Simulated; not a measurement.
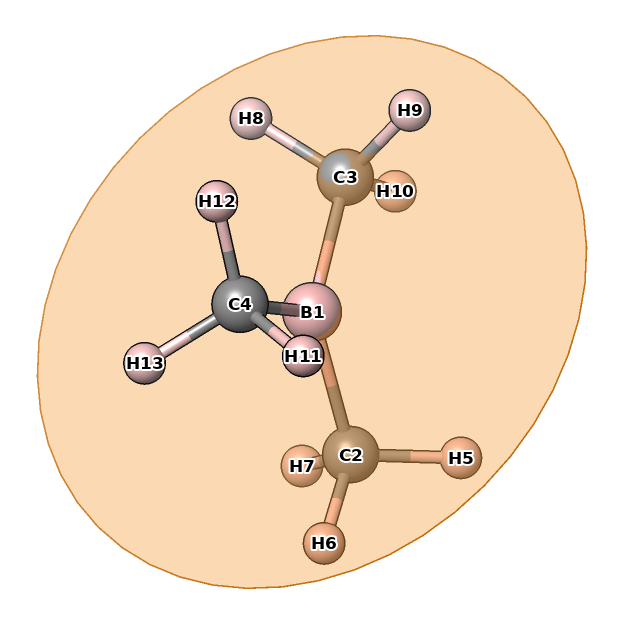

A disc through the centre of mass is drawn in. Depth is shown by fading: the farther an atom, the more it takes the colour of the background. The computed geometry is a stationary point of PBE0-D4/def2-TZVP, a saddle point of order 2.

Question: Is the plane of the disc a mirror plane of the structure?

Answer: No. The point group is C3h, with 1 C3 axis, 1 S3 axis and 1 mirror plane, and this plane isn't one of its mirror planes.

Time and hardware: the PBE0-D4/def2-TZVP relaxation behind this (13 atoms in its input) took 17 s on 8 threads of Intel Xeon 6975P-C. The host was shared, and the program was a development build.
